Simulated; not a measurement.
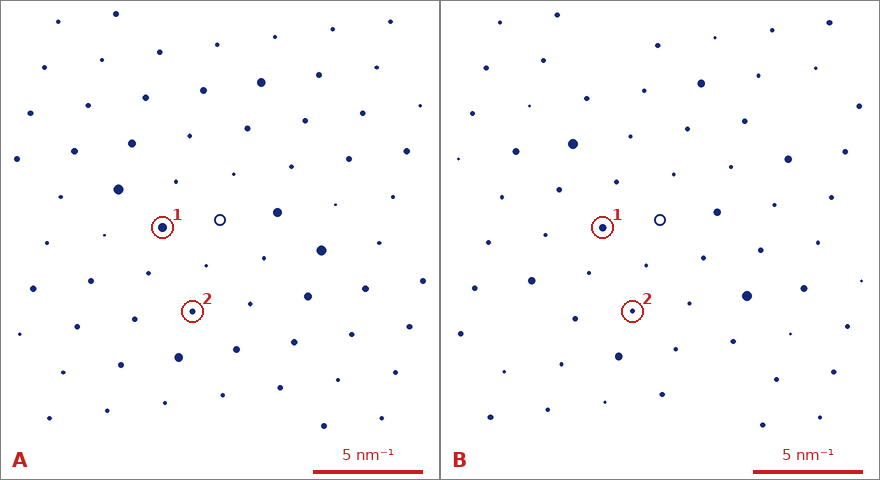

Kinematic electron diffraction patterns (200 kV, B = 0.5 Å², same scale) along [011] of the run's own cell, for the start and the end of one relaxation of NaPd3S2O6 with the program, DFT, PAW plane waves, pbesol. k mesh 5×5×4. The start is a generated model structure, and the relaxation ends in the nearest stationary point of its symmetry, not necessarily the ground state. Spot 1 is 0 -1 1 and spot 2 is 2 0 0 in both.

Start structure:

```
S Pd Na O
1.0
     2.64199    4.57606    0.00000
    -2.64199    4.57606    0.00000
     0.00000    0.00000    6.66245
S Pd Na O
2 3 1 6
Direct
  0.33330 0.33340 0.19750
  0.66670 0.66660 0.80250
  0.33330 0.33340 0.61310
  0.66670 0.66660 0.38690
  0.00000 0.00000 0.00000
  0.00000 0.00000 0.50000
  0.19560 0.19560 0.28630
  0.60880 0.19560 0.28630
  0.19560 0.60880 0.28630
  0.39120 0.80440 0.71370
  0.80440 0.80440 0.71370
  0.80440 0.39120 0.71370
```

> Which pattern belongs to the start structure, and which to the relaxed one?

B is the start: its cell gives d(1) = 3.772 Å, d(2) = 2.288 Å and an angle of 65.7°. A is the relaxed structure, with d(1) = 3.743 Å (-0.8 %), d(2) = 2.278 Å (-0.4 %) and 65.7°.

> Name reflections whose intensity changes strongly on relaxation.

2 -2 2 comes into sight; 1 2 -2 goes from 5.8 to 100 % of the strongest spot; 3 1 -1 goes from 2.3 to 18 % of the strongest spot; 3 -1 1 goes from 1.9 to 9.4 % of the strongest spot.

> Summarise the relaxation behind the change.

The volume changed by -2.3 % to 13.12 Å³ an atom; with the mean shift removed, the atoms moved by up to 0.51 Å relative to the cell (S most); the space group stayed P-3m1 (No. 164); the free energy fell by 440 meV an atom. Relaxed cell: a = 5.261 Å, b = 5.261 Å, c = 6.567 Å, α = 90.00°, β = 90.00°, γ = 60.00°.

Time and hardware: the run behind this (12 atoms in its input) took 2 min (wall time) on 2 threads of Arm Neoverse V1, with a peak memory of 0.55 GiB. Command: `dft run input.yaml --threads 2 --pin off --max-ram 2560MiB --backend cpu --events-out ev --progress --plain --runs-dir out`. The host was shared, so the time is rough. The program was a development build.
